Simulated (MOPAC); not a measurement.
# C₂H₂F₃: frequency calculation (part 1 of 2)

System: C₂H₂F₃, multiplicity 2, SMILES [CH2]C(F)(F)F.
Method: PM6-DH2, unrestricted, dispersion DH2 (MOPAC 23.2.5).

The geometry was optimised with PM6-DH2.

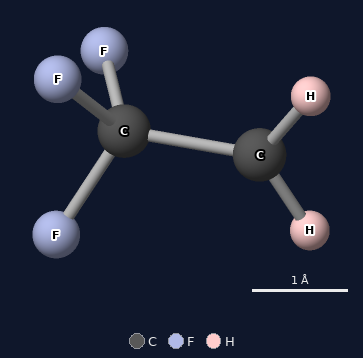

*The structure as given in the input (ball-and-stick view, seen at a tilt).*

Bond lengths as drawn: C–C 1.48 Å, C–F 1.34 to 1.35 Å and C–H 1.07 Å.

Key numbers:

| quantity | value |
| --- | --- |
| outcome | converged |
| heat of formation | −137.83 kcal/mol |
| basis functions | 22 |
| zero-point energy | 0.036047 hartree |
| wavenumbers, lowest and highest | 146 and 2764 cm⁻¹ |
| hardware | 1 thread of Arm Neoverse N1, 90 GiB of memory available, shared host |
| peak memory | 0.093 GiB |

Notes:

MOPAC's energies along a path are heats of formation.

Input file (mol.mop):
```
PM6-DH2 THERMO FORCE AUX(PRECISION=9) THREADS=1
C2H2F3 charge 0

C     -0.295358 +1     0.856917 +1     0.262119 +1
C      0.178904 +1    -0.476132 +1    -0.156023 +1
F     -0.735896 +1    -1.190948 +1    -0.837692 +1
F      0.541946 +1    -1.294550 +1     0.847119 +1
F      1.251193 +1    -0.471910 +1    -0.967333 +1
H     -0.778283 +1     0.997340 +1     1.210960 +1
H     -0.177135 +1     1.709523 +1    -0.380072 +1
```

Launched with:
```bash
mopac mol.mop
```

Log:
```
MOPAC v23.2.5
PM6-DH2 CALCULATION RESULTS

 *  PM6-DH2    - CORRECT DISPERSION AND HYDROGEN BOND TERMS USING PM6-DH2
 *  FORCE      - FORCE CALCULATION SPECIFIED
 *  THREADS=1  - MULTI-THREADING NOT USED
 *  AUX        - OUTPUT AUXILIARY INFORMATION
 *  THERMO     - THERMODYNAMIC QUANTITIES TO BE CALCULATED
PM6-DH2 THERMO FORCE AUX(PRECISION=9) THREADS=1
 C2H2F3 charge 0

   ATOM   CHEMICAL          X               Y               Z
  NUMBER   SYMBOL      (ANGSTROMS)     (ANGSTROMS)     (ANGSTROMS)

     1       C         -0.29535800  *   0.85691700  *   0.26211900  *
     2       C          0.17890400  *  -0.47613200  *  -0.15602300  *
     3       F         -0.73589600  *  -1.19094800  *  -0.83769200  *
     4       F          0.54194600  *  -1.29455000  *   0.84711900  *
     5       F          1.25119300  *  -0.47191000  *  -0.96733300  *
     6       H         -0.77828300  *   0.99734000  *   1.21096000  *
     7       H         -0.17713500  *   1.70952300  *  -0.38007200  *

          CARTESIAN COORDINATES

    NO.       ATOM           X           Y           Z

     1         C         -0.2954      0.8569      0.2621
     2         C          0.1789     -0.4761     -0.1560
     3         F         -0.7359     -1.1909     -0.8377
     4         F          0.5419     -1.2946      0.8471
     5         F          1.2512     -0.4719     -0.9673
     6         H         -0.7783      0.9973      1.2110
     7         H         -0.1771      1.7095     -0.3801

           Empirical Formula: C2 H2 F3  =     7 atoms

      MOLECULAR POINT GROUP   :   Cs

          UHF CALCULATION, NO. OF ALPHA ELECTRONS =   16
                           NO. OF BETA  ELECTRONS =   15

          HEAT OF FORMATION =    -137.827540 KCALS/MOLE

          CARTESIAN COORDINATE DERIVATIVES

   NUMBER  ATOM         X            Y            Z

     1       C     -0.003228    -0.024447     0.001891
     2       C     -0.017475     0.015628    -0.017553
     3       F     -0.013053    -0.044338     0.006962
     4       F      0.027522     0.007489    -0.010016
     5       F     -0.001894     0.016996     0.010257
     6       H     -0.004126     0.015162     0.001324
     7       H      0.012253     0.013507     0.007134

 DIPOLE           X         Y         Z       TOTAL
 POINT-CHG.    -2.648     0.012    -0.000     2.648
 HYBRID         0.278     0.001     0.000     0.278
 SUM           -2.370     0.013    -0.000     2.370

          GRADIENT NORM =   0.07482

          MOLECULAR WEIGHT =   83.03

          ROTATIONAL CONSTANTS IN CM(-1)

          A =    0.19426731   B =    0.17971591   C =    0.17667929

           PRINCIPAL MOMENTS OF INERTIA IN UNITS OF 10**(-40)*GRAM-CM**2

          A =      144.0940   B =      155.7611   C =      158.4382

          ORIENTATION OF MOLECULE IN FORCE CALCULATION

    NO.       ATOM         X         Y         Z

     1          C      -1.5989   -0.0059   -0.0002
     2          C      -0.1235   -0.0059   -0.0002
     3          F       0.4214    1.2252   -0.0002
     4          F       0.4483   -0.6091   -1.0571
     5          F       0.4473   -0.6086    1.0576
     6          H      -2.1499   -0.0100   -0.9219
     7          H      -2.1493    0.0104    0.9218

    FIRST DERIVATIVES WILL BE USED IN THE CALCULATION OF SECOND DERIVATIVES

          ESTIMATED TIME TO COMPLETE CALCULATION =        0.33 SECONDS

    FOR POINT-GROUP Cs   THERE ARE   2 UNIQUE SYMMETRY FUNCTIONS.

 STEP:   1 TIME =     0.01 SECS, INTEGRAL =      0.01 TIME LEFT: 172799.99
 STEP:   2 TIME =     0.00 SECS, INTEGRAL =      0.01 TIME LEFT: 172799.99
 STEP:   3 TIME =     0.02 SECS, INTEGRAL =      0.02 TIME LEFT: 172799.98
 STEP:   4 TIME =     0.01 SECS, INTEGRAL =      0.03 TIME LEFT: 172799.97
 STEP:   5 TIME =     0.01 SECS, INTEGRAL =      0.04 TIME LEFT: 172799.96
 STEP:   6 TIME =     0.02 SECS, INTEGRAL =      0.05 TIME LEFT: 172799.95
 STEP:   7 TIME =     0.02 SECS, INTEGRAL =      0.07 TIME LEFT: 172799.93
 STEP:   8 TIME =     0.01 SECS, INTEGRAL =      0.08 TIME LEFT: 172799.92
 STEP:   9 TIME =     0.01 SECS, INTEGRAL =      0.09 TIME LEFT: 172799.91
 STEP:  10 TIME =     0.01 SECS, INTEGRAL =      0.09 TIME LEFT: 172799.91
 STEP:  11 TIME =     0.01 SECS, INTEGRAL =      0.10 TIME LEFT: 172799.90
 STEP:  12 TIME =     0.01 SECS, INTEGRAL =      0.11 TIME LEFT: 172799.89
 STEP:  13                       INTEGRAL =      0.11 TIME LEFT: 172799.89
 STEP:  14                       INTEGRAL =      0.11 TIME LEFT: 172799.89
 STEP:  15                       INTEGRAL =      0.11 TIME LEFT: 172799.89
 STEP:  16 TIME =     0.00 SECS, INTEGRAL =      0.11 TIME LEFT: 172799.89
 STEP:  17 TIME =     0.02 SECS, INTEGRAL =      0.12 TIME LEFT: 172799.88
 STEP:  18 TIME =     0.01 SECS, INTEGRAL =      0.13 TIME LEFT: 172799.87
 STEP:  19                       INTEGRAL =      0.13 TIME LEFT: 172799.87
 STEP:  20                       INTEGRAL =      0.13 TIME LEFT: 172799.87
 STEP:  21                       INTEGRAL =      0.13 TIME LEFT: 172799.87

(To convert to Hartree/Bohr^2, multiply by (10^(-21) x N x a0^2)/(4.184 x 627.51) =  0.0642)

           FORCE MATRIX IN MILLIDYNES/ANGSTROM

                  C  1       C  2       F  3       F  4       F  5       H  6
 ------------------------------------------------------------------------------
     C    1  10.494763
     C    2   4.267900  15.317608
     F    3   0.734589   5.597779   7.841928
     F    4   0.753547   5.659727   1.479098   7.936117
     F    5   0.753936   5.659318   1.478949   1.490658   7.936117
     H    6   3.641432   0.635211   0.033552   0.024797   0.060214   4.244437
     H    7   3.640914   0.633729   0.033115   0.060486   0.025362   0.420739

                  H  7
 ------------------
     H    7   4.244437

          HEAT OF FORMATION =    -137.827540 KCALS/MOLE

          ZERO POINT ENERGY      22.620 KCAL/MOL

           NORMAL COORDINATE ANALYSIS (Total motion = 1 Angstrom)

   Root No.       1         2         3         4         5         6         7         8

                 1 A"      1 A'      2 A"      3 A"      2 A'      3 A'      4 A'      4 A"

                 146.2     326.3     338.3     486.2     492.0     540.7     842.7     933.4

           1    0.0000   -0.0035    0.0002    0.0000   -0.0049    0.1729   -0.0000   -0.0002
           2    0.0000   -0.1322    0.0007   -0.0000   -0.0319   -0.0045   -0.1120   -0.0008
           3    0.0087    0.0007    0.1256    0.0324    0.0004   -0.0002    0.0011   -0.0906
           4   -0.0000   -0.0019   -0.0001   -0.0002   -0.0027    0.1403   -0.0007   -0.0000
           5   -0.0001    0.0462   -0.0005   -0.0013    0.1354    0.0053   -0.0014   -0.0002
           6   -0.0054   -0.0006   -0.0378   -0.1231   -0.0014   -0.0003    0.0000   -0.0171
           7   -0.0000    0.1256   -0.0007   -0.0000    0.0259   -0.0691    0.0169    0.0001
           8    0.0001   -0.0094   -0.0006    0.0017    0.1270    0.0937    0.0237   -0.0001
           9    0.0099    0.0002   -0.0708    0.1407   -0.0015    0.0001   -0.0003   -0.0053
          10    0.0077   -0.0601    0.1052    0.0275   -0.0100   -0.0735   -0.0085   -0.0203
          11    0.0120    0.0457    0.0359   -0.1115   -0.0842   -0.0467    0.0023    0.0190
          12   -0.0071   -0.0314   -0.0045   -0.0481    0.1249   -0.0782    0.0136    0.0280
          13   -0.0077   -0.0612   -0.1046   -0.0274   -0.0104   -0.0732   -0.0087    0.0203
          14   -0.0121    0.0462   -0.0356    0.1106   -0.0870   -0.0467    0.0020   -0.0185
          15   -0.0068    0.0309   -0.0034   -0.0506   -0.1230    0.0785   -0.0136    0.0283
          16   -0.0189   -0.0070   -0.1458   -0.1735   -0.0068    0.1678    0.0065   -0.3702
          17   -0.4712   -0.2653    0.0687    0.0220   -0.2002   -0.0069    0.4123    0.0082
          18    0.0230    0.0031    0.2189    0.1451    0.0023    0.0030   -0.0054    0.1618
          19    0.0190   -0.0078    0.1466    0.1740   -0.0069    0.1679    0.0064    0.3707
          20    0.4715   -0.2655   -0.0656   -0.0199   -0.2002   -0.0085    0.4123   -0.0042
          21    0.0127    0.0007    0.2198    0.1450    0.0020   -0.0031   -0.0038    0.1606

   Root No.       9        10        11        12        13        14        15

                 5 A'      6 A'      7 A'      5 A"      8 A'      6 A"      9 A'

                 965.1    1270.6    1294.3    1309.4    1391.4    2722.3    2764.0

           1    0.1938   -0.0227   -0.0597   -0.0001   -0.1869   -0.0001    0.0371
           2    0.0014   -0.0335    0.0014   -0.0009    0.0029   -0.0007   -0.0004
           3   -0.0000    0.0007    0.0001   -0.0512    0.0003   -0.0625   -0.0001
           4   -0.0092    0.0270   -0.0085    0.0006    0.3656   -0.0000    0.0052
           5   -0.0009    0.3773   -0.0097    0.0034   -0.0281   -0.0000   -0.0001
           6    0.0001   -0.0041    0.0001    0.3160   -0.0003   -0.0028   -0.0000
           7   -0.0430   -0.0684    0.0029   -0.0003   -0.0279    0.0000   -0.0003
           8   -0.1213   -0.1571    0.0068    0.0001   -0.0509   -0.0000   -0.0003
           9    0.0000    0.0016   -0.0000   -0.0039   -0.0000   -0.0001    0.0000
          10   -0.0476    0.0301   -0.0000    0.0431   -0.0362   -0.0003   -0.0002
          11    0.0611   -0.0370   -0.0003   -0.0479    0.0338    0.0002    0.0001
          12    0.1074   -0.0575   -0.0010   -0.0862    0.0585    0.0002    0.0003
          13   -0.0475    0.0307   -0.0001   -0.0431   -0.0364    0.0003   -0.0003
          14    0.0610   -0.0355   -0.0003    0.0462    0.0336   -0.0001    0.0002
          15   -0.1074    0.0582    0.0010   -0.0870   -0.0585    0.0002   -0.0003
          16    0.2009    0.0460    0.3790   -0.1855   -0.1173    0.2616   -0.2448
          17   -0.0111    0.1156   -0.0115   -0.0019   -0.0065    0.0016   -0.0019
          18   -0.0123   -0.0377   -0.2586    0.0916   -0.0009    0.3867   -0.4109
          19    0.2015    0.0465    0.3799    0.1859   -0.1174   -0.2603   -0.2433
          20   -0.0089    0.1166   -0.0059    0.0028   -0.0054    0.0068    0.0070
          21    0.0128    0.0358    0.2574    0.0909    0.0014    0.3876    0.4116

           MASS-WEIGHTED COORDINATE ANALYSIS (NORMAL COORDINATES)

   Root No.       1         2         3         4         5         6         7         8

                 1 A"      1 A'      2 A"      3 A"      2 A'      3 A'      4 A'      4 A"

                 146.2     326.3     338.3     486.2     492.0     540.7     842.7     933.4

           1    0.0001   -0.0125    0.0008    0.0001   -0.0138    0.5008   -0.0002   -0.0009
           2    0.0002   -0.4735    0.0026   -0.0001   -0.0904   -0.0130   -0.5385   -0.0040
           3    0.0442    0.0024    0.4543    0.0998    0.0011   -0.0005    0.0054   -0.4481
           4   -0.0000   -0.0069   -0.0003   -0.0007   -0.0075    0.4066   -0.0034   -0.0002
           5   -0.0003    0.1655   -0.0018   -0.0041    0.3832    0.0154   -0.0069   -0.0009
           6   -0.0275   -0.0021   -0.1368   -0.3794   -0.0040   -0.0009    0.0001   -0.0848
           7   -0.0002    0.5657   -0.0033   -0.0001    0.0923   -0.2517    0.1024    0.0008
           8    0.0008   -0.0423   -0.0027    0.0064    0.4523    0.3413    0.1432   -0.0006
           9    0.0637    0.0008   -0.3219    0.5452   -0.0052    0.0002   -0.0015   -0.0328
          10    0.0495   -0.2709    0.4784    0.1067   -0.0357   -0.2679   -0.0514   -0.1262
          11    0.0769    0.2060    0.1632   -0.4321   -0.2998   -0.1702    0.0139    0.1184
          12   -0.0455   -0.1412   -0.0207   -0.1866    0.4446   -0.2850    0.0822    0.1739
          13   -0.0494   -0.2758   -0.4757   -0.1063   -0.0370   -0.2667   -0.0523    0.1261
          14   -0.0777    0.2080   -0.1620    0.4287   -0.3097   -0.1700    0.0120   -0.1153
          15   -0.0436    0.1392   -0.0157   -0.1959   -0.4378    0.2860   -0.0821    0.1762
          16   -0.0279   -0.0073   -0.1528   -0.1549   -0.0055    0.1408    0.0091   -0.5305
          17   -0.6960   -0.2753    0.0720    0.0196   -0.1642   -0.0058    0.5742    0.0117
          18    0.0340    0.0032    0.2294    0.1296    0.0019    0.0025   -0.0075    0.2318
          19    0.0281   -0.0081    0.1536    0.1553   -0.0056    0.1410    0.0090    0.5313
          20    0.6964   -0.2755   -0.0687   -0.0178   -0.1642   -0.0071    0.5742   -0.0060
          21    0.0187    0.0007    0.2304    0.1294    0.0017   -0.0026   -0.0054    0.2301

   Root No.       9        10        11        12        13        14        15

                 5 A'      6 A'      7 A'      5 A"      8 A'      6 A"      9 A'

                 965.1    1270.6    1294.3    1309.4    1391.4    2722.3    2764.0

           1    0.5457   -0.0493   -0.3014   -0.0002   -0.4225   -0.0005    0.1858
           2    0.0038   -0.0728    0.0070   -0.0025    0.0066   -0.0034   -0.0018
           3   -0.0001    0.0016    0.0004   -0.1338    0.0007   -0.3105   -0.0004
           4   -0.0259    0.0588   -0.0431    0.0015    0.8266   -0.0000    0.0261
           5   -0.0025    0.8200   -0.0488    0.0089   -0.0636   -0.0002   -0.0003
           6    0.0002   -0.0090    0.0006    0.8261   -0.0008   -0.0139   -0.0001
           7   -0.1523   -0.1870    0.0186   -0.0010   -0.0794    0.0000   -0.0019
           8   -0.4296   -0.4296    0.0433    0.0002   -0.1446   -0.0000   -0.0020
           9    0.0001    0.0044   -0.0003   -0.0127   -0.0001   -0.0007    0.0000
          10   -0.1685    0.0822   -0.0002    0.1416   -0.1030   -0.0021   -0.0015
          11    0.2164   -0.1012   -0.0020   -0.1575    0.0961    0.0009    0.0009
          12    0.3803   -0.1572   -0.0064   -0.2833    0.1665    0.0009    0.0019
          13   -0.1682    0.0839   -0.0004   -0.1417   -0.1036    0.0020   -0.0018
          14    0.2159   -0.0970   -0.0022    0.1520    0.0956   -0.0009    0.0010
          15   -0.3805    0.1590    0.0063   -0.2862   -0.1663    0.0010   -0.0018
          16    0.1639    0.0289    0.5548   -0.1405   -0.0769    0.3766   -0.3555
          17   -0.0091    0.0728   -0.0168   -0.0014   -0.0042    0.0023   -0.0028
          18   -0.0100   -0.0237   -0.3785    0.0694   -0.0006    0.5567   -0.5967
          19    0.1644    0.0293    0.5561    0.1408   -0.0769   -0.3746   -0.3534
          20   -0.0073    0.0734   -0.0087    0.0021   -0.0036    0.0098    0.0102
          21    0.0104    0.0226    0.3767    0.0688    0.0009    0.5579    0.5978

          DESCRIPTION OF VIBRATIONS

 VIBRATION          1    1A"         ATOM PAIR     ENERGY CONTRIBUTION    RADIAL
 FREQUENCY           146.23         C 1 -- H 7         +48.1% (248.5%)      0.1%
 TRANSITION DIPOLE   0.0177         C 1 -- H 6         +48.0% (248.5%)      0.1%
 TRAVEL (Ang.)       0.9791         C 1 -- C 2          +1.1% ( 38.1%)      0.0%
 REDUCED MASS        0.4810         F 4 -- F 5          +0.6% ( 27.0%)      0.0%
 EFFECTIVE MASS      2.1460
 FORCE CONSTANT      0.0061

 VIBRATION          2    1A'         ATOM PAIR     ENERGY CONTRIBUTION    RADIAL
 FREQUENCY           326.27         C 1 -- C 2         +26.0% ( 98.2%)      0.0%
 TRANSITION DIPOLE   0.1023         F 3 -- F 5         +13.7% ( 71.4%)      3.2%
 TRAVEL (Ang.)       0.2499         F 3 -- F 4         +13.7% ( 71.3%)      3.1%
 REDUCED MASS        3.3088         F 4 -- F 5         +10.2% ( 61.6%)    100.0%
 EFFECTIVE MASS     18.1325
 FORCE CONSTANT      0.2075

 VIBRATION          3    2A"         ATOM PAIR     ENERGY CONTRIBUTION    RADIAL
 FREQUENCY           338.28         C 1 -- C 2         +30.0% (143.4%)      0.0%
 TRANSITION DIPOLE   0.0438         C 1 -- H 6         +20.2% (117.8%)     93.4%
 TRAVEL (Ang.)       0.2499         C 1 -- H 7         +20.2% (117.8%)     93.9%
 REDUCED MASS        3.1915         F 4 -- F 5          +6.6% ( 67.5%)      0.0%
 EFFECTIVE MASS     25.5268
 FORCE CONSTANT      0.2152

 VIBRATION          4    3A"         ATOM PAIR     ENERGY CONTRIBUTION    RADIAL
 FREQUENCY           486.24         C 2 -- F 3         +16.4% ( 97.4%)      0.0%
 TRANSITION DIPOLE   0.5618         F 4 -- F 5         +15.4% ( 94.4%)      0.0%
 TRAVEL (Ang.)       0.1862         C 1 -- C 2         +14.3% ( 90.8%)      0.0%
 REDUCED MASS        3.9991         F 3 -- F 5         +12.6% ( 85.2%)     73.6%
 EFFECTIVE MASS     17.9073         F 3 -- F 4         +12.6% ( 85.2%)     75.4%
 FORCE CONSTANT      0.5571         C 2 -- F 5         +11.1% ( 80.1%)      3.8%
                            C 2 -- F 4         +11.1% ( 80.1%)      3.2%
```

Time and hardware: the MOPAC run behind this (7 atoms in its input) took 0.16 s on one thread of Arm Neoverse N1. The machine was shared, so the time is rough.
